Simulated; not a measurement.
# Te: a closer look at a trial structure, part 2 of 4

This session takes a relaxed cell of Te and sets out to repeat the electronic structure at other levels of theory and fit an equation of state.

DFT PBE, scalar-relativistic, plane waves, PAW. Earlier steps stand in the parts before.

**6. Point at V/V0 = 0.97**

File input.yaml:

```yaml
crystal:
  lattice:
    - [3.1697954929, -3.169970628, 0.0]
    - [3.1697954929, 3.169970628, 0.0]
    - [0.0, 0.0, 7.2359604293]
  atoms:
    - { symbol: Te, position: [0.3324523356, -1.70531e-05, 0.3750237854] }
    - { symbol: Te, position: [1.0000170531, 0.6675476644, 0.1249762146] }
    - { symbol: Te, position: [0.6675476644, 1.0000170531, 0.8750237854] }
    - { symbol: Te, position: [-1.70531e-05, 0.3324523356, 0.6249762146] }
basis:
  ecutwfc: 420
kpoints:
  mp_grid: { grid: [8, 8, 6] }
hamiltonian:
  xc: pbe
scf:
  occupations: { method: gaussian, width: 0.01 }
output:
  forces: true
  stress: true
  eigenvalues: true
relax:
  adjacent_minimum: "off"
  f_tol: 0.01
  max_steps: 30
  cell: { stress_tol: 0.1, fix: [volume] }
```

The run is started by

```
$ dft run input.yaml --threads 1 --pin off --max-ram 2560MiB --backend cpu --events-out ev --progress --plain --runs-dir out
```

What it wrote:

```text
Warning: RAYON_NUM_THREADS=1 ignored (pool sized by the plan → 1); use --threads N
Engine: dft, aarch64-unknown-linux-gnu
Pseudopotentials: kind: paw
Pseudopotential: Te, paw, valence charge 16, recommended cutoff 420 eV (normal), Te.paw
Functional definition: PBE
  parameter kappa = 0.804
  parameter beta = 0.06672455060314922
  exchange = pbe_x(kappa = kappa, mu = beta*pi^2/3)
  correlation = pbe_c(beta = beta)
Crystal: 4 atoms, lattice volume = 145.416 Å³
Basis set: ecut = 420 eV, 2857 PW (Γ), exchange–correlation on 60×60×100 points (8 copies of the dense FFT grid, shifted against one another)
Bands: 39, of which v1, the nominal top of the filled ones, is band 32 counted from 1 (31 counted from 0)
Symmetry: 4 space group operations
Space group: C2221 (ITA 20), of the structure as read, at distance tolerance 5.3e-5 Å
k-points: 84 of 384 (time reversal used)
Non-local potential: Te, projectors of the file, l = 0: 2, l = 1: 2, l = 2: 2, l = 3: 2
PAW form: soft (Blöchl's): semilocal exchange-correlation on the pseudo side does not see the compensation charge
PAW one-centre angular grid: Te, 590 points (default); XC on 64 Gauss nodes
Initial density: superposition of atomic densities (neutral atoms: chi_scale 0, normalization atom), corrected by the library's trained network
Initial wavefunctions: pseudopotential atomic-orbital guess
Functional: x = pbe(κ = 0.804, μ = 0.2195149727645171), c = pbe(β = 0.06672455060314922)
SCF iter   1: F=—  HF=-27919.421830 eV  |F-HF|=—  |Δ(HF+E_count)|=         —  Δρ=1.86e-3  dr2=5.57e-3  ethr=1.77e-3  ⟨swp⟩=8.4  Hψ=14761  notcnv=0
preconditioner: auto → Resta (q_TF=auto, 2.380 Å⁻¹)  ε∞=3.9  [insulator: Δε(μ)=0.135 eV  Ē_g=8.857 eV  σ=0.010 eV  W_gap=1.00  n_scr=36 (ndim 8)  ℏωp=15.1 eV  f_vac=0.022  D(μ)=0.00/eV (n_scr^D=0)  ε∞_Penn≈3.9]
SCF iter   2: F=—  HF=-27919.420422 eV  |F-HF|=—  |Δ(HF+E_count)|=   1.41e-3  Δρ=1.13e-3  dr2=2.25e-3  ethr=8.70e-6  ⟨swp⟩=2.5  Hψ=7025  notcnv=0  defer=248
SCF iter   3: F=—  HF=-27919.420311 eV  |F-HF|=—  |Δ(HF+E_count)|=   1.11e-4  Δρ=3.64e-4  dr2=1.88e-4  ethr=3.51e-6  ⟨swp⟩=2.0  Hψ=6056  notcnv=0  defer=248
SCF iter   4: F=—  HF=-27919.420227 eV  |F-HF|=—  |Δ(HF+E_count)|=   8.38e-5  Δρ=1.87e-4  dr2=4.10e-5  ethr=2.94e-7  ⟨swp⟩=2.0  Hψ=5716  notcnv=0  defer=248
SCF iter   5: F=—  HF=-27919.420117 eV  |F-HF|=—  |Δ(HF+E_count)|=   1.10e-4  Δρ=2.74e-5  dr2=1.61e-6  ethr=6.41e-8  ⟨swp⟩=2.0  Hψ=5716  notcnv=0  defer=248
SCF iter   6: F=—  HF=-27919.420118 eV  |F-HF|=—  |Δ(HF+E_count)|=   1.61e-6  Δρ=1.59e-5  dr2=3.45e-7  ethr=2.51e-9  ⟨swp⟩=2.0  Hψ=4022  notcnv=0  defer=248
SCF iter   7: F=-27919.420118 eV  HF=-27919.420118 eV  |F-HF|=3.27e-8  |Δ(HF+E_count)|=   1.57e-7  Δρ=5.21e-6  dr2=2.81e-8  ethr=1.56e-10  ⟨swp⟩=10.6  Hψ=14149  notcnv=0
SCF 1 converged in 7 iterations: F = -27919.420118 eV  dr2 = 2.81e-8
relax step   1: F+E_penalty+E_count = -27919.42011808 eV  Δ(F+E_penalty+E_count) = +0.000e0 eV  max|allowed force component| = 1.531e-1 eV/Å  Δτ_max = 0.0000 Å  P = +1.218 GPa  Ω = 145.416 Å³  fix = [volume]  reactions: volume +1.218 GPa  (7 SCF iters, dr2 threshold 1.00e-7 eV, accepted)
Basis set: ecut = 420 eV, 2889 PW (Γ), exchange–correlation on 60×60×100 points (8 copies of the dense FFT grid, shifted against one another)
Initial density: handed on by an earlier stage of this run
Initial wavefunctions: those handed on with the density
iter 1 solved again at ethr=4.30e-6 eV; its pass at ethr=3.10e-3 eV (dr2=2.75e-3 eV) is discarded
SCF iter   1: F=—  HF=-27919.428942 eV  |F-HF|=—  |Δ(HF+E_count)|=         —  Δρ=1.71e-3  dr2=2.78e-3  ethr=4.30e-6  ⟨swp⟩=3.3  Hψ=19280  notcnv=0
preconditioner: auto → Resta (q_TF=auto, 2.380 Å⁻¹)  ε∞=4.0  [insulator: Δε(μ)=0.126 eV  Ē_g=8.733 eV  σ=0.010 eV  W_gap=1.00  n_scr=36 (ndim 8)  ℏωp=15.1 eV  f_vac=0.010  D(μ)=0.00/eV (n_scr^D=0)  ε∞_Penn≈4.0]
SCF iter   2: F=—  HF=-27919.428668 eV  |F-HF|=—  |Δ(HF+E_count)|=   2.74e-4  Δρ=9.57e-4  dr2=9.02e-4  ethr=4.30e-6  ⟨swp⟩=2.0  Hψ=3842  notcnv=0
SCF iter   3: F=—  HF=-27919.428618 eV  |F-HF|=—  |Δ(HF+E_count)|=   5.07e-5  Δρ=9.28e-5  dr2=1.22e-5  ethr=1.41e-6  ⟨swp⟩=2.0  Hψ=4865  notcnv=0
SCF iter   4: F=—  HF=-27919.428585 eV  |F-HF|=—  |Δ(HF+E_count)|=   3.24e-5  Δρ=3.68e-5  dr2=1.64e-6  ethr=1.90e-8  ⟨swp⟩=2.5  Hψ=5171  notcnv=0
SCF iter   5: F=-27919.428587 eV  HF=-27919.428587 eV  |F-HF|=3.08e-8  |Δ(HF+E_count)|=   1.64e-6  Δρ=6.08e-6  dr2=6.52e-8  ethr=6.25e-10  ⟨swp⟩=7.2  Hψ=14995  notcnv=0
SCF 2 converged in 5 iterations: F = -27919.428587 eV  dr2 = 6.52e-8
relax step   2: F+E_penalty+E_count = -27919.42858695 eV  Δ(F+E_penalty+E_count) = -8.469e-3 eV  max|allowed force component| = 8.857e-2 eV/Å  Δτ_max = 0.0471 Å  P = -0.281 GPa  Ω = 145.416 Å³  energy of the carried Pulay correction = +1.421e-17 eV  fix = [volume]  reactions: volume -0.281 GPa  (5 SCF iters, dr2 threshold 4.00e-7 eV, accepted)
iter 1 solved again at ethr=6.03e-7 eV; its pass at ethr=3.10e-3 eV (dr2=3.86e-4 eV) is discarded
SCF iter   1: F=—  HF=-27919.433569 eV  |F-HF|=—  |Δ(HF+E_count)|=         —  Δρ=6.57e-4  dr2=4.12e-4  ethr=6.03e-7  ⟨swp⟩=3.1  Hψ=17658  notcnv=0
preconditioner: auto → Resta (q_TF=auto, 2.380 Å⁻¹)  ε∞=4.0  [insulator: Δε(μ)=0.126 eV  Ē_g=8.778 eV  σ=0.010 eV  W_gap=1.00  n_scr=36 (ndim 8)  ℏωp=15.1 eV  f_vac=0.011  D(μ)=0.00/eV (n_scr^D=0)  ε∞_Penn≈4.0]
SCF iter   2: F=—  HF=-27919.433527 eV  |F-HF|=—  |Δ(HF+E_count)|=   4.18e-5  Δρ=3.64e-4  dr2=1.30e-4  ethr=6.03e-7  ⟨swp⟩=1.0  Hψ=3276  notcnv=0
SCF iter   3: F=—  HF=-27919.433443 eV  |F-HF|=—  |Δ(HF+E_count)|=   8.39e-5  Δρ=4.54e-5  dr2=3.66e-6  ethr=2.03e-7  ⟨swp⟩=2.0  Hψ=4223  notcnv=0
SCF iter   4: F=—  HF=-27919.433443 eV  |F-HF|=—  |Δ(HF+E_count)|=   8.63e-8  Δρ=1.85e-5  dr2=4.43e-7  ethr=6.25e-10  ⟨swp⟩=7.7  Hψ=16027  notcnv=0
SCF iter   5: F=-27919.433443 eV  HF=-27919.433443 eV  |F-HF|=1.18e-8  |Δ(HF+E_count)|=   3.63e-7  Δρ=2.97e-6  dr2=1.22e-8  ethr=6.25e-10  ⟨swp⟩=5.1  Hψ=11185  notcnv=0
SCF 3 converged in 5 iterations: F = -27919.433443 eV  dr2 = 1.22e-8
relax step   3: F+E_penalty+E_count = -27919.43344315 eV  Δ(F+E_penalty+E_count) = -4.856e-3 eV  max|allowed force component| = 7.604e-3 eV/Å  Δτ_max = 0.0175 Å  P = +0.198 GPa  Ω = 145.416 Å³  energy of the carried Pulay correction = +7.104e-18 eV  fix = [volume]  reactions: volume +0.198 GPa  (5 SCF iters, dr2 threshold 4.00e-7 eV, accepted)
Initial wavefunctions: pseudopotential atomic-orbital guess (no wavefunctions were taken with the density)
iter 1 solved again at ethr=4.51e-7 eV; its pass at ethr=3.10e-3 eV (dr2=2.88e-4 eV) is discarded
SCF iter   1: F=—  HF=-27919.433283 eV  |F-HF|=—  |Δ(HF+E_count)|=         —  Δρ=8.49e-5  dr2=2.37e-7  ethr=4.51e-7  ⟨swp⟩=3.5  Hψ=22927  notcnv=0
eigensolver tolerance schedule: the retry pair's looser diagonalisation over-reported the residual by 1214.73 of it (diagonalisation noise at 0.21 of the residual, at the tolerance the schedule requests for it); recorded, not acted on — ethr = c·dr2/N_el stays at c = 1.0e-1
preconditioner: auto → Resta (q_TF=auto, 2.380 Å⁻¹)  ε∞=4.0  [insulator: Δε(μ)=0.126 eV  Ē_g=8.777 eV  σ=0.010 eV  W_gap=1.00  n_scr=36 (ndim 8)  ℏωp=15.1 eV  f_vac=0.012  D(μ)=0.00/eV (n_scr^D=0)  ε∞_Penn≈4.0]
SCF iter   2: F=—  HF=-27919.433392 eV  |F-HF|=—  |Δ(HF+E_count)|=   1.09e-4  Δρ=4.29e-5  dr2=6.22e-8  ethr=3.71e-10  ⟨swp⟩=2.8  Hψ=6177  notcnv=0
SCF iter   3: F=—  HF=-27919.433454 eV  |F-HF|=—  |Δ(HF+E_count)|=   6.16e-5  Δρ=1.53e-6  dr2=1.14e-9  ethr=9.72e-11  ⟨swp⟩=2.0  Hψ=3941  notcnv=0
SCF iter   4: F=—  HF=-27919.433454 eV  |F-HF|=—  |Δ(HF+E_count)|=   5.81e-8  Δρ=3.86e-7  dr2=2.37e-10  ethr=1.00e-12  ⟨swp⟩=5.3  Hψ=12664  notcnv=0
SCF iter   5: F=-27919.433454 eV  HF=-27919.433454 eV  |F-HF|=1.24e-10  |Δ(HF+E_count)|=   1.04e-9  Δρ=1.31e-7  dr2=3.50e-11  ethr=1.00e-12  ⟨swp⟩=4.4  Hψ=10038  notcnv=0
SCF 4 converged in 5 iterations: F = -27919.433454 eV  dr2 = 3.50e-11
relax step   4: F+E_penalty+E_count = -27919.43345370 eV  Δ(F+E_penalty+E_count) = -1.054e-5 eV  max|allowed force component| = 7.611e-3 eV/Å  Δτ_max = 0.0000 Å  P = +0.197 GPa  Ω = 145.416 Å³  fix = [volume]  reactions: volume +0.197 GPa  stress off target by 3.31e-2 GPa on what of the cell is left free  SCF on the basis re-selected at this cell (its energy is not comparable with the rows above)  (5 SCF iters)
basis re-selected at this cell: Δ(F+E_penalty+E_count) = -1.054e-5 eV, ΔP = -0.000 GPa vs the last step (what re-selecting the basis moved, of the pressure what is left beyond the Pulay correction that the steps carried, after the strain that the cell walked since its last selection, with what the two solves' SCF thresholds leave and, on support functions, any second-order correction that the steps lacked; it is no measure of the basis error at this ecutwfc). This SCF's stress stands 3.31e-2 GPa from its target on what of the cell is left free (relax.cell.stress_tol is 1.00e-1 GPa) and its largest allowed force component is 7.61e-3 eV/Å (relax.f_tol is 1.00e-2 eV/Å): within both
SCF converged after 5 iterations
Free energy (F): -27919.433454 eV
Harris-Foulkes:  -27919.433454 eV  (|F-HF|=1.24e-10)
Internal energy: -27919.433454 eV  (E = F + TS)
E sigma→0 (E₀):  -27919.433454 eV
Fermi energy:    7.609650 eV
--- Per-component energies (eV) ---
  E_band       = -1123.532601
  E_kinetic    = 718.755159
  E_local      = -5451.155012  (includes V_loc(G=0)·N_el)
  E_nonlocal   = -1241.489479
  E_hartree    = 3391.198787
  E_xc         = -495.078415
  E_vxc        = -413.538650  (∫ρ·V_xc dr)
  E_paw        = -18648.461700  (= ΣΔE_a)
  E_vpaw       = -1518.501350  (= ΣTr[D̂ρ^β])
  E_aug_tail   = -0.000727  (compensation charges beyond the density's cutoff)
  E_ewald      = -6193.202067
  E_smearing   = -0.000000  (= −TS)
  E_closure    = 0.000000  (closes the sum)
  Σ components = -27919.433454   (vs F -27919.433454, Δ=0.00e0)
--- Forces (eV/Å), atoms counted from 1 ---
  atom   1  Te    -0.00761105     0.00751149    -0.00014104
  atom   2  Te     0.00761105     0.00751149     0.00014104
  atom   3  Te     0.00761105    -0.00751149    -0.00014104
  atom   4  Te    -0.00761105    -0.00751149     0.00014104
  max |Σ_I F_I| component: 3.47e-18 eV/Å
--- Stress (GPa, compression-positive) ---
        0.180542       0.000000       0.000000
        0.000000       0.180780       0.000000
        0.000000       0.000000       0.230252
  P = ⅓ Tr σ = 0.1972 GPa (1.972 kbar)
--- Band table (eV; the first three rows and the last of 84) ---
  k-point 0: bands = ["-29.6373", "-29.6017", "-29.6017", "-29.5980", "-29.5462", "-29.5348", "-29.5348", "-29.4848", "-29.4008", "-29.4008", "-29.3974", "-29.3954", "-29.3448", "-29.3397", "-29.3397", "-29.3384", "-29.3255", "-29.2979", "-29.2979", "-29.2865", "-5.6538", "-3.6072", "-3.6069", "-0.9684", "3.7476", "4.8675", "4.8675", "5.3108", "5.4745", "5.4746", "6.5610", "7.1871", "7.7631", "8.8244", "8.8246", "11.2315", "11.4634", "13.1162", "13.8409"]
  k-point 1: bands = ["-29.6360", "-29.6096", "-29.5975", "-29.5964", "-29.5458", "-29.5389", "-29.5277", "-29.4876", "-29.4009", "-29.4003", "-29.3976", "-29.3957", "-29.3444", "-29.3404", "-29.3392", "-29.3384", "-29.3241", "-29.3028", "-29.2939", "-29.2868", "-5.5923", "-4.1909", "-2.9769", "-1.0577", "3.6849", "4.3288", "5.2237", "5.3178", "5.6055", "5.6783", "6.5092", "7.2731", "7.6977", "8.6457", "9.0189", "10.8600", "11.6900", "13.3271", "13.6691"]
  k-point 2: bands = ["-29.6322", "-29.6183", "-29.5963", "-29.5945", "-29.5447", "-29.5413", "-29.5176", "-29.4952", "-29.4003", "-29.3992", "-29.3984", "-29.3967", "-29.3436", "-29.3414", "-29.3388", "-29.3385", "-29.3200", "-29.3085", "-29.2909", "-29.2875", "-5.4090", "-4.6981", "-2.3455", "-1.3295", "3.6008", "3.9000", "5.2613", "5.3227", "6.0246", "6.0259", "6.3965", "6.9800", "8.0507", "8.7472", "8.9773", "10.0751", "12.2708", "13.5567", "13.7011"]
  k-point 83: bands = ["-29.6240", "-29.6240", "-29.5941", "-29.5941", "-29.5444", "-29.5444", "-29.5051", "-29.5051", "-29.3989", "-29.3989", "-29.3981", "-29.3981", "-29.3428", "-29.3428", "-29.3392", "-29.3392", "-29.3184", "-29.3184", "-29.2853", "-29.2853", "-4.2288", "-4.2288", "-2.4860", "-2.4860", "3.0536", "3.0536", "3.4124", "3.4124", "5.6409", "5.6409", "6.7188", "6.7188", "8.4213", "8.4213", "9.3604", "9.3604", "14.3468", "14.3468", "16.5404"]
--- Relaxed structure (3 steps of the walk, 3 accepted, 1 SCFs on fresh bases) ---
  F+E_penalty+E_count = -27919.43345370 eV   max|allowed force component| = 7.611e-3 eV/Å   (the final SCF, on the basis selected at the relaxed cell)
  cell:  # Å, volume = 145.4162 Å³
    - [3.159047310152963, -3.1590961915528846, 0.0]
    - [3.159047310152963, 3.1590961915528846, 0.0]
    - [0.0, 0.0, 7.285572511815889]
  atoms:
    - { symbol: Te, position: [0.3390729108141277, 8.907342825270614e-7, 0.3750047525726436] }
    - { symbol: Te, position: [0.9999991092657177, 0.6609270891858723, 0.12499524742735639] }
    - { symbol: Te, position: [0.6609270891858723, 0.9999991092657177, 0.8750047525726437] }
    - { symbol: Te, position: [8.907342825270614e-7, 0.3390729108141277, 0.6249952474273565] }
```

It took 2.9 min on 1 thread of Arm Neoverse V1, shared host; peak memory 0.58 GiB.

Step by step:

| step | energy from step 1 (eV/cell) | largest force component (eV/Å) | pressure (GPa) | volume (Å³) |
| --- | --- | --- | --- | --- |
| 1 | 0.0000 | 0.1531 | 1.22 | 145.42 |
| 2 | -0.0085 | 0.0886 | -0.28 | 145.42 |
| 3 | -0.0133 | 0.0076 | 0.20 | 145.42 |
| 4 | -0.0133 | 0.0076 | 0.20 | 145.42 |

Step 1 is the start. Step 4 repeats the geometry before it on a plane-wave basis chosen anew for that cell, so its energy need not be comparable with the rows above.

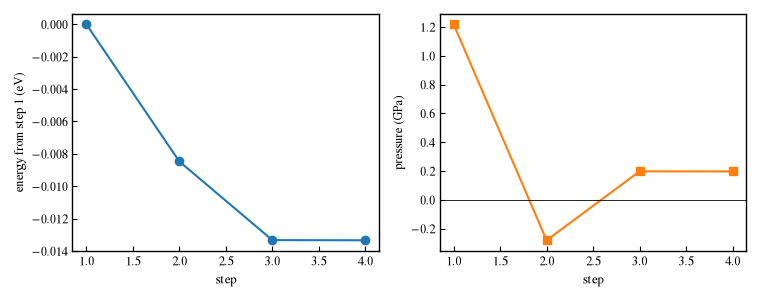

Energy and pressure along the relaxation.

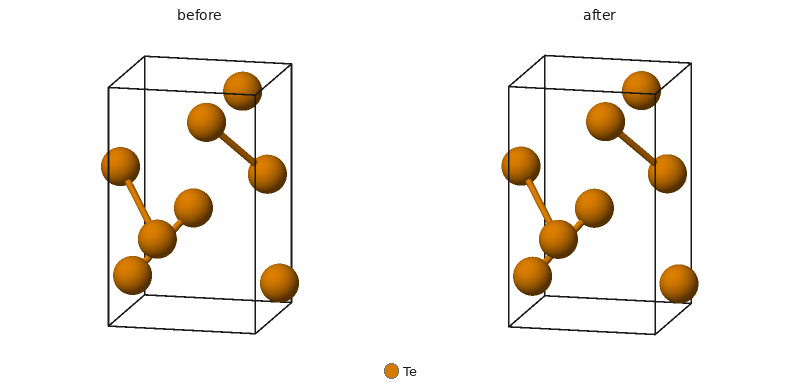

The structure before (left) and after (right) the relaxation, drawn at the same scale. The change is too small to see at this scale.

|  | before | after | change |
| --- | --- | --- | --- |
| a (Å) | 4.483 | 4.468 | -0.3 % |
| b (Å) | 4.483 | 4.468 | -0.3 % |
| c (Å) | 7.236 | 7.286 | +0.7 % |
| volume (Å³/atom) | 36.35 | 36.35 | 0.0 % |
| shortest distance (Å) | 2.777 | 2.812 | +1.2 % |
| space group (0.01 Å) | P4_122 | P4_122 | same |

(Continued in part 3 of 4.)
